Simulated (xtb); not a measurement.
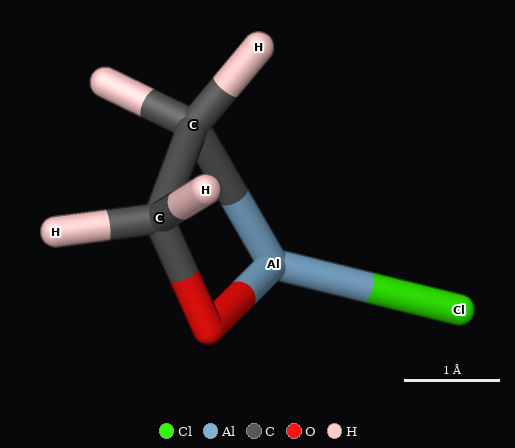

Fig. 1: The structure (stick view, seen at a tilt). Sticks mark near contacts. Bond lengths as drawn: Al–C 1.97 Å, Al–Cl 2.22 Å, Al–O 1.85 Å, C–C 1.50 Å, C–H 1.10 to 1.12 Å and C–O 1.38 Å.

Property calculation, with input and output: C2H4AlClO (charge −1)

System: C2H4AlClO, charge −1, multiplicity 2.
Method: GFN1-xTB (xtb 6.7.1).

The geometry is that of the parent species in another charge or spin state. The geometry comes from this level: RDKit embedding + MMFF94.

The program's output:
```
* xtb version 6.7.1
   ID    Z sym.   atoms
    1   17 Cl     1
    2   13 Al     2
    3    6 C      3, 4
    4    8 O      5
    5    1 H      6-9

           -------------------------------------------------
          |                Calculation Setup                |
           -------------------------------------------------

          program call               : xtb --molden --iterations 30 --gfn 1 --fod -c -1 --uhf 1 --parallel 1 -- mol.xyz
          coordinate file            : mol.xyz
          omp threads                :                     1

           -------------------------------------------------
          |                 G F N 1 - x T B                 |
           -------------------------------------------------

      * Hamiltonian:
        H0-scaling (s, p, d)           1.850000    2.250000    2.000000
        zeta-weighting                 0.000000
      * Dispersion:
        s8                             2.400000
        a1                             0.630000
        a2                             5.000000
        s9                             0.000000
      * Repulsion:
        kExp                           1.500000
        rExp                           1.000000
      * Coulomb:
        alpha                          2.000000
        third order                    atomic
        anisotropic                    false
      * Halogen bond correction:
        rad-scale                      1.300000
        damping                        0.440000

          ...................................................
          :                      SETUP                      :
          :.................................................:
          :  # basis functions                  40          :
          :  # atomic orbitals                  38          :
          :  # shells                           20          :
          :  # electrons                        29          :
          :  # halogen bonds                     1          :
          :  max. iterations                    30          :
          :  Hamiltonian                  GFN1-xTB          :
          :  restarted?                      false          :
          :  GBSA solvation                  false          :
          :  PC potential                    false          :
          :  electronic temp.         5000.0000000     K    :
          :  accuracy                    1.0000000          :
          :  -> integral cutoff          0.2500000E+02      :
          :  -> integral neglect         0.1000000E-07      :
          :  -> SCF convergence          0.1000000E-05 Eh   :
          :  -> wf. convergence          0.2000000E-04 e    :
          :  Broyden damping             0.4000000          :
          :  net charge                         -1          :
          :  unpaired electrons                  1          :
          ...................................................

 iter      E             dE          RMSdq      gap      omega  full diag
   1    -16.9371372 -0.169371E+02  0.737E+00    4.77       0.0  T
   2    -16.9990305 -0.618933E-01  0.458E+00    4.53       1.0  T
   3    -16.9992077 -0.177188E-03  0.108E+00    4.54       1.0  T
   4    -16.9994877 -0.280002E-03  0.660E-02    4.59       1.0  T
   5    -16.9994949 -0.717442E-05  0.207E-02    4.58       1.6  T
   6    -16.9994957 -0.833672E-06  0.324E-03    4.57      10.3  T
   7    -16.9994957 -0.218554E-07  0.535E-04    4.57      62.3  T
   8    -16.9994957 -0.979739E-09  0.121E-04    4.57     275.7  T
   9    -16.9994957  0.134506E-10  0.679E-05    4.57     490.9  T

   *** convergence criteria satisfied after 9 iterations ***

         #    Occupation            Energy/Eh            Energy/eV
      -------------------------------------------------------------
         1        2.0000           -0.7137968             -19.4234
       ...           ...                  ...                  ...
         9        1.9999           -0.3162221              -8.6048
        10        1.9999           -0.3108837              -8.4596
        11        1.9999           -0.3099554              -8.4343
        12        1.9986           -0.2667087              -7.2575
        13        1.9941           -0.2437613              -6.6331
        14        1.9635           -0.2145316              -5.8377
        15        1.0365           -0.1139682              -3.1012 (HOMO)
        16        0.0032            0.0539899               1.4691 (LUMO)
        17        0.0022            0.0601063               1.6356
        18        0.0019            0.0625472               1.7020
        19        0.0002            0.1022871               2.7834
        20        0.0000            0.1328289               3.6145
       ...           ...                  ...                  ...
        38                          1.1371174              30.9425
      -------------------------------------------------------------
                  HL-Gap            0.1679582 Eh            4.5704 eV
             Fermi-level           -0.0996896 Eh           -2.7127 eV

 SCC (total)                   0 d,  0 h,  0 min,  0.007 sec
 SCC setup                      ...        0 min,  0.000 sec (  0.961%)
 Dispersion                     ...        0 min,  0.000 sec (  0.323%)
 classical contributions        ...        0 min,  0.000 sec (  0.147%)
 integral evaluation            ...        0 min,  0.002 sec ( 24.571%)
 iterations                     ...        0 min,  0.002 sec ( 29.650%)
 molecular gradient             ...        0 min,  0.003 sec ( 42.170%)
 printout                       ...        0 min,  0.000 sec (  1.988%)

         :::::::::::::::::::::::::::::::::::::::::::::::::::::
         ::                     SUMMARY                     ::
         :::::::::::::::::::::::::::::::::::::::::::::::::::::
         :: total energy             -16.906626375856 Eh    ::
         :: gradient norm              0.123943695310 Eh/a0 ::
         :: HOMO-LUMO gap              4.570374265839 eV    ::
         ::.................................................::
         :: SCC energy               -16.999495726664 Eh    ::
         :: -> electrostatic           0.150615108771 Eh    ::
         :: repulsion energy           0.095684292536 Eh    ::
         :: dispersion energy         -0.002814941727 Eh    ::
         :: halogen bond corr.         0.000000000000 Eh    ::
         :: add. restraining           0.000000000000 Eh    ::
         :: total charge              -0.999999999901 e     ::
         :::::::::::::::::::::::::::::::::::::::::::::::::::::

           -------------------------------------------------
          |                Property Printout                |
           -------------------------------------------------

    * Orbital Energies and Occupations

         #    Occupation            Energy/Eh            Energy/eV
      -------------------------------------------------------------
         1        2.0000           -0.7137968             -19.4234
       ...           ...                  ...                  ...
         3        2.0000           -0.4577324             -12.4555
         4        2.0000           -0.4213755             -11.4662
         5        2.0000           -0.3866846             -10.5222
         6        2.0000           -0.3642911              -9.9129
         7        2.0000           -0.3517422              -9.5714
         8        2.0000           -0.3333908              -9.0720
         9        1.9999           -0.3162221              -8.6048
        10        1.9999           -0.3108837              -8.4596
        11        1.9999           -0.3099554              -8.4343
        12        1.9986           -0.2667087              -7.2575
        13        1.9941           -0.2437613              -6.6331
        14        1.9635           -0.2145316              -5.8377
        15        1.0365           -0.1139682              -3.1012 (HOMO)
        16        0.0032            0.0539899               1.4691 (LUMO)
        17        0.0022            0.0601063               1.6356
        18        0.0019            0.0625472               1.7020
        19        0.0002            0.1022871               2.7834
        20        0.0000            0.1328289               3.6145
        21        0.0000            0.1434153               3.9025
        22        0.0000            0.1511364               4.1126
        23        0.0000            0.1573771               4.2824
        24        0.0000            0.1628558               4.4315
        25        0.0000            0.1802143               4.9039
        26        0.0000            0.1922494               5.2314
       ...           ...                  ...                  ...
        38                          1.1371174              30.9425
      -------------------------------------------------------------
                  HL-Gap            0.1679582 Eh            4.5704 eV
             Fermi-level           -0.0996896 Eh           -2.7127 eV

  Mulliken/CM5 charges         n(s)   n(p)   n(d)
     1     -0.47809 -0.44858   1.888  5.586  0.005
     2      0.16006  0.08863   1.548  0.900  0.392
     3     -0.20054 -0.26382   1.058  3.143  0.000
     4      0.23382  0.16752   0.964  2.802  0.000
     5     -0.59772 -0.65752   1.655  4.943  0.000
     6     -0.01263  0.04104   1.013  0.000  0.000
     7     -0.02347  0.03061   1.023  0.000  0.000
     8     -0.04231  0.01962   1.042  0.000  0.000
     9     -0.03911  0.02250   1.039  0.000  0.000

NFOD :     0.1033

 Loewdin FODpop      n(s)   n(p)   n(d)
     1      0.0074   0.000  0.007  0.001
     2      0.0298   0.019  0.008  0.002
     3      0.0293   0.003  0.026  0.000
     4      0.0024   0.000  0.002  0.000
     5      0.0241   0.000  0.024  0.000
     6      0.0024   0.002  0.000  0.000
     7      0.0025   0.002  0.000  0.000
     8      0.0024   0.002  0.000  0.000
     9      0.0029   0.003  0.000  0.000

Wiberg/Mayer (AO) data.
largest (>0.10) Wiberg bond orders for each atom

 ---------------------------------------------------------------------------
     #   Z sym  total        # sym  WBO       # sym  WBO       # sym  WBO
 ---------------------------------------------------------------------------
     1  17      0.942 --     2      0.868
     2  13      2.571 --     1      0.868     5      0.859     3      0.710
     3   6      3.698 --     4      0.998     7      0.948     6      0.942
                             2      0.710
     4   6      3.950 --     3      0.998     5      0.978     8      0.968
                             9      0.966
     5   8      1.951 --     4      0.978     2      0.859
     6   1      1.003 --     3      0.942
     7   1      1.006 --     3      0.948
     8   1      1.022 --     4      0.968
     9   1      1.022 --     4      0.966
 ---------------------------------------------------------------------------

Topologies differ in total number of bonds
Writing topology from bond orders to xtbtopo.mol

MOs/occ written to file <molden.input>

 dipole moment from electron density (au)
     X       Y       Z
  -3.9455   0.8813   0.2961  total (Debye):   10.303

 cube_pthr     :   0.050
 cube_step     :   0.400
 cube_boundoffset     :   3.000
 non-zero P (%):   0.000   nmat:       0
 Grid Boundaries (x y z) :
   9.7220203869323534        5.5675482088082973        4.9930865847326800
  -6.1092268640739986       -5.5144676916938336       -4.4017326988290808
 Total # of points       26880
 writing fod.cub
 N    (numint) :  0.000
cpu  time for cube

           -------------------------------------------------
          | TOTAL ENERGY              -16.906626375856 Eh   |
          | GRADIENT NORM               0.123943695310 Eh/α |
          | HOMO-LUMO GAP               4.570374265839 eV   |
           -------------------------------------------------

------------------------------------------------------------------------
------------------------------------------------------------------------
 total:
 *  cpu-time:     0 d,  0 h,  0 min,  0.029 sec
 * ratio c/w:     1.000 speedup
 SCF:
 *  cpu-time:     0 d,  0 h,  0 min,  0.007 sec
 * ratio c/w:     1.000 speedup
```

File fod:
```
0.00744140
    0.02984249
    0.02934556
    0.00236757
    0.02408332
    0.00242132
    0.00245718
    0.00244384
    0.00285328
```

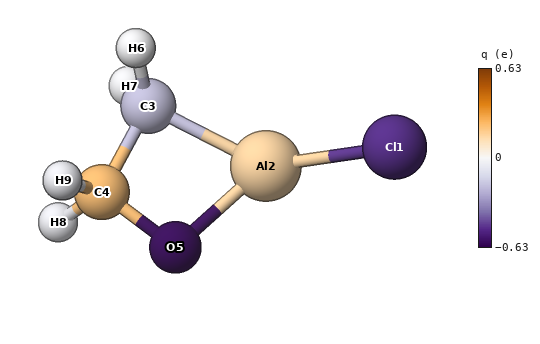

Fig. 2: Mulliken charges, as the colour of each atom (ball-and-stick view, seen at a tilt; atoms are numbered from 1 in the order of the input). By element: Cl −0.48, Al +0.16, C −0.20 to +0.23, O −0.60 and H −0.04 to −0.01 e.

The run was set up as follows.

Input:
```python
from pathlib import Path
import subprocess as sp
from rdkit import Chem
from rdkit.Chem import AllChem

smiles = "[Cl][Al]1[CH2]C[O]1"
m = Chem.AddHs(Chem.MolFromSmiles(smiles))
params = AllChem.ETKDGv3()
params.randomSeed = 455
AllChem.EmbedMolecule(m, params)
AllChem.MMFFOptimizeMolecule(m)
Path("mol.xyz").write_text(Chem.MolToXYZBlock(m))

cmd = ["xtb", "--molden", "--iterations", "30", "--gfn", "1", "--fod", "-c", "-1", "--uhf", "1", "--parallel", "1", "--", "mol.xyz"]
with open("xtb.out", "w") as log:
    sp.run(cmd, stdout=log, stderr=sp.DEVNULL)
print(open("xtb.out").read())
```

File mol.xyz:
```
9

Cl     3.557140    0.261223    0.165202
Al     1.444539    0.114176   -0.514809
C     -0.341467    0.760863    0.018074
C     -0.843591   -0.656554    0.033831
O      0.306676   -1.330599   -0.330199
H     -0.390842    1.289973    1.002504
H     -0.904159    1.358688   -0.741765
H     -1.645332   -0.895889   -0.687534
H     -1.182966   -0.901882    1.054696
```

Launched with:
```bash
python run_xtb.py
```

Results in brief:

- outcome: converged
- electrons treated: 29
- total energy: −16.906626 hartree
- dispersion energy: −0.002815 hartree
- basis functions: 40
- hardware: 1 thread of Arm Neoverse V1, 24 GiB of memory available, shared host
- peak memory: 0.094 GiB

Notes:

Settings chosen away from the usual ones: method = gfn1-xtb; task = fod; x = {"max_iter": 30}; partner = anion.
